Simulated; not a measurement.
Tl⁵⁺: atomic calculation

System: the Tl⁵⁺ ion in the configuration [Xe] 4f14 5d8 (both spins equally filled).
Method: scalar-relativistic Kohn-Sham, BLYP, spin-polarised, spherical densities, point nucleus (the in-house radial solver).

## The program's output
```
1s      1   1.0000       -3149.86323283
2s      1   1.0000        -562.79248329
2p      1   3.0000        -484.30402054
3s      1   1.0000        -136.13838940
3p      1   3.0000        -113.55552493
3d      1   5.0000         -90.18462475
4s      1   1.0000         -32.21886752
4p      1   3.0000         -24.81751549
4d      1   5.0000         -16.15115375
4f      1   7.0000          -6.55901640
5s      1   1.0000          -7.14786082
5p      1   3.0000          -5.09949201
5d      1   4.0000          -2.76712324
1s      2   1.0000       -3149.86323283
2s      2   1.0000        -562.79248329
2p      2   3.0000        -484.30402054
3s      2   1.0000        -136.13838940
3p      2   3.0000        -113.55552493
3d      2   5.0000         -90.18462475
4s      2   1.0000         -32.21886752
4p      2   3.0000         -24.81751549
4d      2   5.0000         -16.15115375
4f      2   7.0000          -6.55901640
5s      2   1.0000          -7.14786082
5p      2   3.0000          -5.09949201
5d      2   4.0000          -2.76712324
Etot -20240.560613829886
Ekin 22807.568283875466
Encl -50306.582002825635
Eh 7635.666146191881
Exc -377.2130410715981
err 1.0280866534235938e-08
it 14
```

## Orbitals

| orbital | occupation | energy (eV) | ⟨r⟩ (bohr) | outer maximum (bohr) |
| --- | --- | --- | --- | --- |
| 1s up | 1 | −85712.1 | 0.01631 | 0.0100 |
| 1s down | 1 | −85712.1 | 0.01631 | 0.0100 |
| 2s up | 1 | −15314.4 | 0.06873 | 0.0581 |
| 2s down | 1 | −15314.4 | 0.06873 | 0.0581 |
| 2p down | 3 | −13178.6 | 0.06234 | 0.0483 |
| 2p up | 3 | −13178.6 | 0.06234 | 0.0483 |
| 3s up | 1 | −3704.5 | 0.1775 | 0.164 |
| 3s down | 1 | −3704.5 | 0.1775 | 0.164 |
| 3p up | 3 | −3090.0 | 0.1793 | 0.164 |
| 3p down | 3 | −3090.0 | 0.1793 | 0.164 |
| 3d up | 5 | −2454.0 | 0.1624 | 0.133 |
| 3d down | 5 | −2454.0 | 0.1624 | 0.133 |
| 4s up | 1 | −876.720 | 0.3916 | 0.369 |
| 4s down | 1 | −876.720 | 0.3916 | 0.369 |
| 4p up | 3 | −675.319 | 0.4176 | 0.389 |
| 4p down | 3 | −675.319 | 0.4176 | 0.389 |
| 4d down | 5 | −439.495 | 0.4397 | 0.395 |
| 4d up | 5 | −439.495 | 0.4397 | 0.395 |
| 5s up | 1 | −194.503 | 0.8711 | 0.806 |
| 5s down | 1 | −194.503 | 0.8711 | 0.806 |
| 4f up | 7 | −178.480 | 0.4669 | 0.358 |
| 4f down | 7 | −178.480 | 0.4669 | 0.358 |
| 5p up | 3 | −138.764 | 0.9919 | 0.900 |
| 5p down | 3 | −138.764 | 0.9919 | 0.900 |
| 5d down | 4 | −75.297 | 1.263 | 1.09 |
| 5d up | 4 | −75.297 | 1.263 | 1.09 |

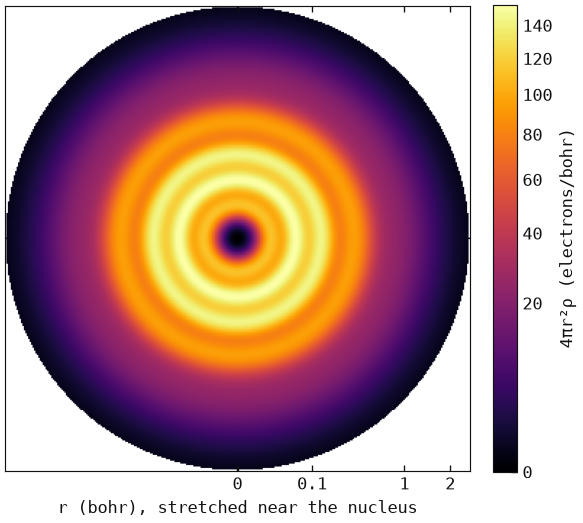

**Figure 1.** The radial density 4πr²ρ as a disc about the nucleus, with the radius drawn as r to the power 0.35. There are 4 maxima, at r = 0.0108, 0.0502, 0.140 and 0.359 bohr, parted by minima at 0.0210, 0.0901 and 0.255 bohr, inside which lie 1.9, 11.0 and 30.0 electrons. The configuration has 5 principal shells, so not every shell has a maximum of its own.

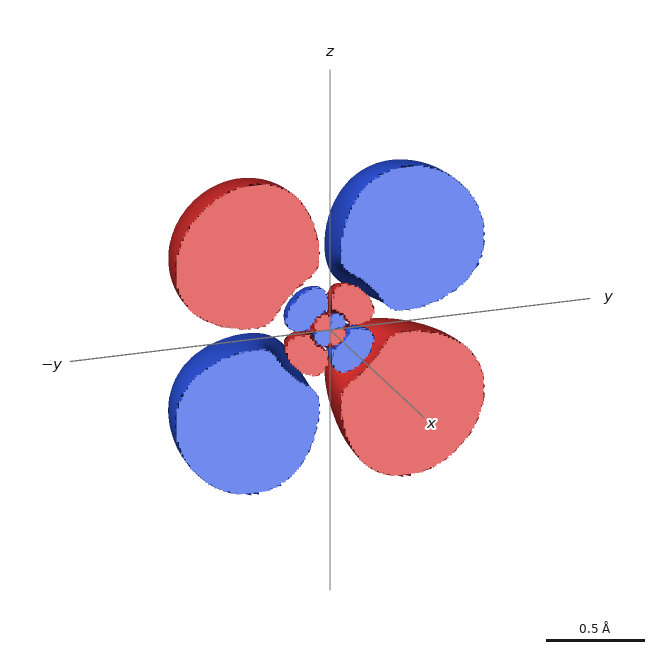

**Figure 2.** One occupied orbital is shown. The surface of constant |ψ| that holds about 80 % of the electron is drawn, blue where ψ is positive and red where it is negative, with the half in front of the yz plane cut away and the cut face painted. The radial function comes from the spherical calculation and is multiplied by a real spherical harmonic; the overall sign is chosen so that the largest lobe of P(r) is positive; at the scalar-relativistic level it is the large component. It is 5d(yz). It has the nodal planes xy and xz and 2 radial nodes, at r = 0.186 and 0.533 bohr. The outermost maximum of P² lies at 1.09 bohr, ⟨r⟩ = 1.26 bohr, 90 % of the charge lies within 1.87 bohr, and the eigenvalue is −75.3 eV, with 8 electrons in the shell.

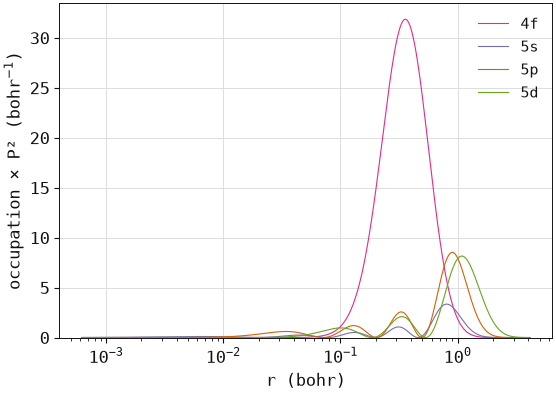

**Figure 3.** The radial probability densities P² of 4f, 5d, 5p and 5s, each times its occupation. 4f: outer maximum at 0.358 bohr, ⟨r⟩ = 0.467 bohr, 0 nodes, eigenvalue −178.5 eV; 5s: outer maximum at 0.806 bohr, ⟨r⟩ = 0.871 bohr, 4 nodes, eigenvalue −194.5 eV; 5p: outer maximum at 0.900 bohr, ⟨r⟩ = 0.992 bohr, 3 nodes, eigenvalue −138.8 eV; 5d: outer maximum at 1.09 bohr, ⟨r⟩ = 1.26 bohr, 2 nodes, eigenvalue −75.3 eV.

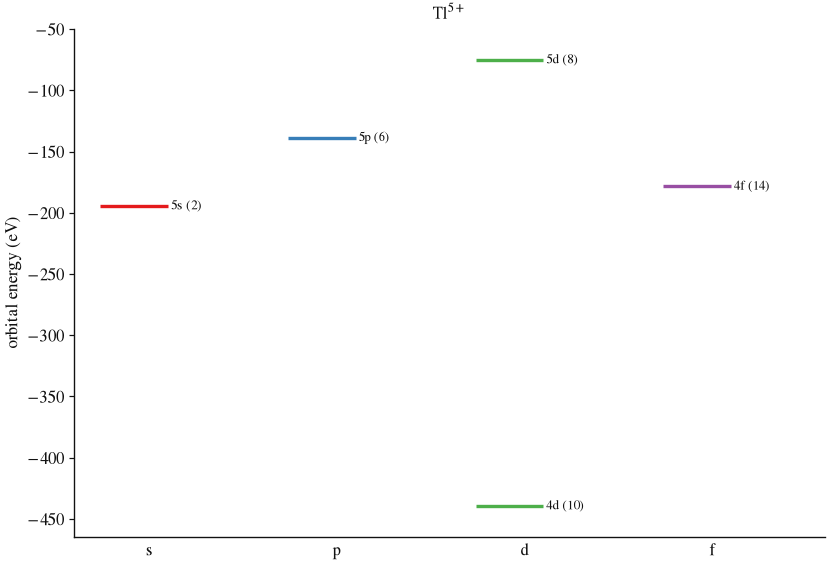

**Figure 4.** The outer levels are drawn by angular momentum (occupations in brackets). The highest occupied level is 5d at −75.3 eV. From the top down the occupied levels run 5d (−75.3 eV), 5p (−138.8 eV), 4f (−178.5 eV), 5s (−194.5 eV), 4d (−439.5 eV).

## Input file
```
Z 81
configuration [Xe] 4f14 5d4 5d4
relativity scalar-relativistic
functional b88,lyp
spin polarised
nucleus point
c 137.035999084
```

Energies in input and log are in hartree, lengths in bohr.

## Key numbers

```
                       quantity                      value
                        outcome                  converged
                   total energy        −20240.5606 hartree
                 kinetic energy         22807.5683 hartree
        electron–nucleus energy        −50306.5820 hartree
                 Hartree energy          7635.6661 hartree
    exchange–correlation energy        −377.213041 hartree
radius at density 0.001 e/bohr³                  2.91 bohr
                 SCF iterations                         14
                       hardware  1 CPU thread, shared host
```

The run behind this took 0.41 s (wall time) on one thread (processor not recorded).
